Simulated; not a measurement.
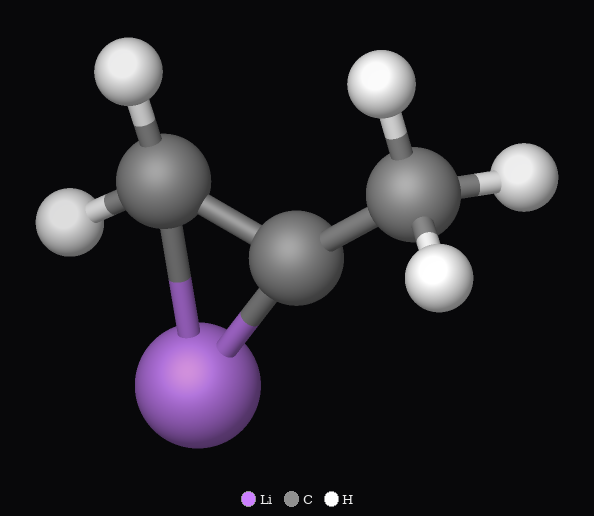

Figure made from data computed with an electronic-structure code.

A ball-and-stick model of a molecule.

> What is the molecular formula?

C₃H₅Li, 9 atoms: 3 carbon, 5 hydrogen and 1 lithium.

> How many atoms are distinct by symmetry?

8: 1 Li, 1 C, 1 C, 1 C, 1 H, 1 H, 2 H, 1 H.

The run behind this (9 atoms in its input) took 25 s (wall time) on 2 threads of Arm Neoverse V1. The host was shared with other jobs. The program was a development build.
